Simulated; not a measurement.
Single-point calculation of SnGe2

- system: SnGe2 (3 atoms in the cell)
- method: DFT PBE, scalar-relativistic, plane waves, PAW, no spin polarisation

The structure was made by a generator, so it may or may not be a known phase. Figures and captions count atoms from 1; the log counts them from 0 in places.

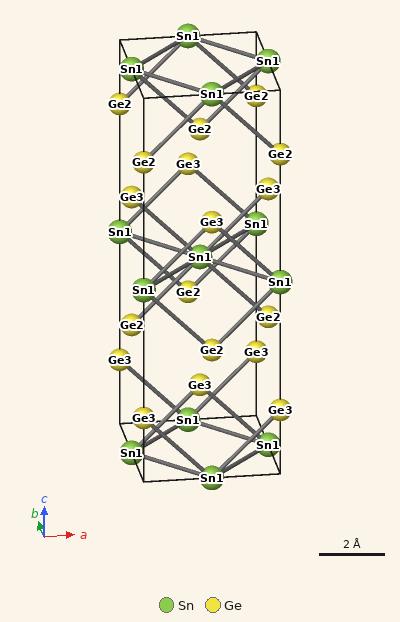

The structure as given in the input (ball-and-stick view of the cell 4 times as large as that of the calculation, set on its symmetry axes, seen at an oblique angle; atoms are numbered from 1 in the order of the input).

## Input file
```yaml
crystal:
  lattice:
    - [0.0, 2.40998239, 6.44031571]
    - [2.1467719, 0.0, 6.44031571]
    - [2.1467719, 2.40998239, 0.0]
  atoms:
    - { symbol: Sn, position: [0.5, 0.5, 0.5] }
    - { symbol: Ge, position: [0.83333333, 0.83333333, 0.16666667] }
    - { symbol: Ge, position: [0.16666667, 0.16666667, 0.83333333] }
basis:
  ecutwfc: 420
kpoints:
  mp_grid: { grid: [6, 6, 6] }
hamiltonian:
  xc: pbe
scf:
  occupations: { method: gaussian, width: 0.1 }
  lower_state_search: "off"
output:
  forces: true
  stress: true
  eigenvalues: true
```

Run on 1 thread of Intel Xeon (Sapphire Rapids), 32 GiB of memory available, shared host.

Command:
```bash
dft run input.yaml --threads 1 --pin off --max-ram 2560MiB --backend cpu --events-out ev --progress --plain --runs-dir out
```

## Log
```
basis.fft_grid_basis auto: the FFT boxes are laid along the combinations [[1, -1, 0], [0, 1, 0], [0, 0, 1]] of the cell's own vectors, 3.227, 6.789 and 3.227 Å long. The dense box has 24×48×24 points. Along the cell's own vectors, as sized, it would have 48×48×24, 2.00 times as many. basis.fft_grid_basis: typed keeps the cell's own vectors: state it where this run's energies or levels are differenced outside the engine with another run's, or held beside a run that keeps those vectors.
Engine: dft, x86_64-unknown-linux-gnu
Pseudopotentials: kind: paw
Pseudopotential: Sn, paw, valence charge 14, recommended cutoff 420 eV (normal), Sn.paw
Pseudopotential: Ge, paw, valence charge 14, recommended cutoff 420 eV (normal), Ge.paw
Functional definition: PBE
  parameter kappa = 0.804
  parameter beta = 0.06672455060314922
  exchange = pbe_x(kappa = kappa, mu = beta*pi^2/3)
  correlation = pbe_c(beta = beta)
Crystal: 3 atoms, lattice volume = 66.640 Å³
Basis set: ecut = 420 eV, 1323 PW (Γ), FFT grids on a1−a2, a2, a3, exchange–correlation on 48×96×48 points (8 copies of the dense FFT grid, shifted against one another)
Bands: 26, of which v1, the nominal top of the filled ones, is band 21 counted from 1 (20 counted from 0)
Symmetry: 8 space group operations
Space group: Fmmm (ITA 69), of the structure as read, at distance tolerance 4.1e-5 Å
k-points: 46 of 216
Non-local potential: Sn, projectors of the file, l = 0: 2, l = 1: 2, l = 2: 2, l = 3: 2
Non-local potential: Ge, projectors of the file, l = 0: 2, l = 1: 2, l = 2: 3, l = 3: 1
PAW form: soft (Blöchl's): semilocal exchange-correlation on the pseudo side does not see the compensation charge
PAW one-centre angular grid: Sn, 590 points (default); XC on 64 Gauss nodes
PAW one-centre angular grid: Ge, 590 points (default); XC on 64 Gauss nodes
Initial density: superposition of atomic densities (neutral atoms: chi_scale 0, normalization atom), corrected by the library's trained network
Initial wavefunctions: pseudopotential atomic-orbital guess
Functional: x = pbe(κ = 0.804, μ = 0.2195149727645171), c = pbe(β = 0.06672455060314922)
SCF iter   1: F=—  HF=-14613.250803 eV  |F-HF|=—  |Δ(HF+E_count)|=         —  Δρ=1.82e-3  dr2=6.04e-3  ethr=1.77e-3  ⟨swp⟩=5.7  Hψ=4998  notcnv=0
preconditioner: auto → Kerker (q_TF=auto, 2.526 Å⁻¹)  [metal: Δε(μ)=0.048 eV  Ē_g=21.378 eV  σ=0.100 eV  W_gap=0.26  n_scr=20 (ndim 8)  ℏωp=29.5 eV  f_vac=0.000  D(μ)=1.52/eV (n_scr^D=12)]
SCF iter   2: F=—  HF=-14613.248884 eV  |F-HF|=—  |Δ(HF+E_count)|=   1.92e-3  Δρ=1.19e-3  dr2=2.39e-3  ethr=1.44e-5  ⟨swp⟩=2.5  Hψ=2115  notcnv=0
SCF iter   3: F=—  HF=-14613.248647 eV  |F-HF|=—  |Δ(HF+E_count)|=   2.37e-4  Δρ=5.43e-4  dr2=2.44e-4  ethr=5.69e-6  ⟨swp⟩=2.0  Hψ=2060  notcnv=0
SCF iter   4: F=—  HF=-14613.248464 eV  |F-HF|=—  |Δ(HF+E_count)|=   1.83e-4  Δρ=2.06e-4  dr2=1.84e-5  ethr=5.80e-7  ⟨swp⟩=2.0  Hψ=2123  notcnv=0
SCF iter   5: F=—  HF=-14613.248404 eV  |F-HF|=—  |Δ(HF+E_count)|=   5.95e-5  Δρ=8.31e-5  dr2=3.99e-6  ethr=4.38e-8  ⟨swp⟩=2.9  Hψ=2375  notcnv=0
SCF iter   6: F=—  HF=-14613.248404 eV  |F-HF|=—  |Δ(HF+E_count)|=   2.05e-7  Δρ=2.82e-5  dr2=3.61e-7  ethr=9.50e-9  ⟨swp⟩=2.0  Hψ=2131  notcnv=0
SCF iter   7: F=-14613.248404 eV  HF=-14613.248404 eV  |F-HF|=1.84e-8  |Δ(HF+E_count)|=   2.06e-7  Δρ=6.72e-6  dr2=2.44e-8  ethr=2.38e-10  ⟨swp⟩=6.7  Hψ=5084  notcnv=0
SCF 1 converged in 7 iterations: F = -14613.248404 eV  dr2 = 2.44e-8
  greatest PAW one-centre occupation: 0.998 electrons in one spin orbital (limit 2), on the Ge atom at site 2 (counted from 0), in its partial waves of l = 2
SCF converged after 7 iterations
Free energy (F): -14613.248404 eV
Harris-Foulkes:  -14613.248404 eV  (|F-HF|=1.84e-8)
Internal energy: -14613.240739 eV  (E = F + TS)
E sigma→0 (E₀):  -14613.244571 eV
Entropy (-TS):   -0.007665 eV (-2.555 meV/atom)
Fermi energy:    10.620736 eV
--- Per-component energies (eV) ---
  E_band       = -322.722970
  E_kinetic    = 405.510642
  E_local      = -5197.343685  (includes V_loc(G=0)·N_el)
  E_nonlocal   = 796.140527
  E_hartree    = 2430.391151
  E_xc         = -533.671089
  E_vxc        = -224.737286  (∫ρ·V_xc dr)
  E_paw        = -8166.110950  (= ΣΔE_a)
  E_vpaw       = -963.084431  (= ΣTr[D̂ρ^β])
  E_aug_tail   = 0.000635  (compensation charges beyond the density's cutoff)
  E_ewald      = -4348.157970
  E_smearing   = -0.007665  (= −TS)
  E_closure    = -0.000000  (closes the sum)
  Σ components = -14613.248404   (vs F -14613.248404, Δ=0.00e0)
--- Forces (eV/Å), atoms counted from 1 ---
  atom   1  Sn     0.00000000     0.00000000     0.00000000
  atom   2  Ge     0.00000000     0.00000000    -0.62824147
  atom   3  Ge     0.00000000     0.00000000     0.62824147
  max |Σ_I F_I| component: 0.00e0 eV/Å
--- Stress (GPa, compression-positive) ---
        1.224937       0.000000       0.000000
        0.000000       3.578454       0.000000
        0.000000       0.000000      -1.770758
  P = ⅓ Tr σ = 1.0109 GPa (10.109 kbar)
--- Band table (eV; the first three rows and the last of 46) ---
  k-point 0: bands = ["-14.1029", "-14.0856", "-14.0846", "-14.0840", "-14.0730", "-14.0694", "-14.0489", "-14.0487", "-14.0409", "-14.0309", "-11.0466", "-10.9388", "-10.8443", "-10.8380", "-10.8110", "-1.5593", "1.7632", "2.3579", "11.6853", "12.1181", "12.8627", "13.1968", "13.7147", "14.0104", "17.2867", "17.3948"]
  k-point 1: bands = ["-14.0957", "-14.0863", "-14.0803", "-14.0770", "-14.0711", "-14.0700", "-14.0552", "-14.0471", "-14.0432", "-14.0339", "-11.0148", "-10.9166", "-10.8639", "-10.8393", "-10.8255", "-1.1291", "1.7981", "3.1078", "9.4074", "10.1731", "12.4379", "13.4616", "14.0164", "14.3046", "15.9969", "17.3444"]
  k-point 2: bands = ["-14.0889", "-14.0842", "-14.0832", "-14.0714", "-14.0688", "-14.0635", "-14.0555", "-14.0450", "-14.0434", "-14.0377", "-10.9853", "-10.9079", "-10.8534", "-10.8386", "-10.8364", "0.1511", "2.3902", "4.2015", "6.7004", "7.2354", "11.7638", "12.5213", "14.1585", "14.8760", "15.0610", "16.4637"]
  k-point 45: bands = ["-14.1032", "-14.0875", "-14.0837", "-14.0834", "-14.0718", "-14.0694", "-14.0486", "-14.0479", "-14.0412", "-14.0322", "-11.0466", "-10.9384", "-10.8441", "-10.8380", "-10.8110", "-0.7001", "-0.6100", "5.8581", "7.1444", "12.0277", "12.9595", "15.3849", "15.8516", "15.8674", "16.3909", "16.4099"]
```

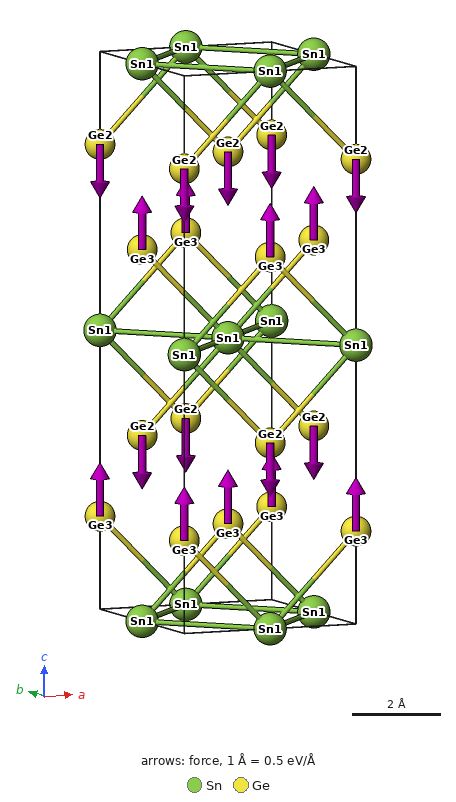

Forces on the atoms as pink arrows (ball-and-stick view of the cell 4 times as large as that of the calculation, set on its symmetry axes, seen slightly off an axis; atoms are numbered from 1 in the order of the input). The largest act on Ge2, Ge3 (0.63 eV/Å). The geometry is not a stationary point of this energy.

## Summary

```tsv
quantity	value
outcome	converged
space group (tolerance 0.01 Å)	Fmmm (69)
electrons treated	42
free energy	−14613.2484 eV
Fermi energy	10.621 eV
gap on the k-point mesh	none (metallic)
pressure	1.01 GPa
largest force (length of the vector)	0.628 eV/Å
wall time	2.9 s
peak memory	0.43 GiB
```
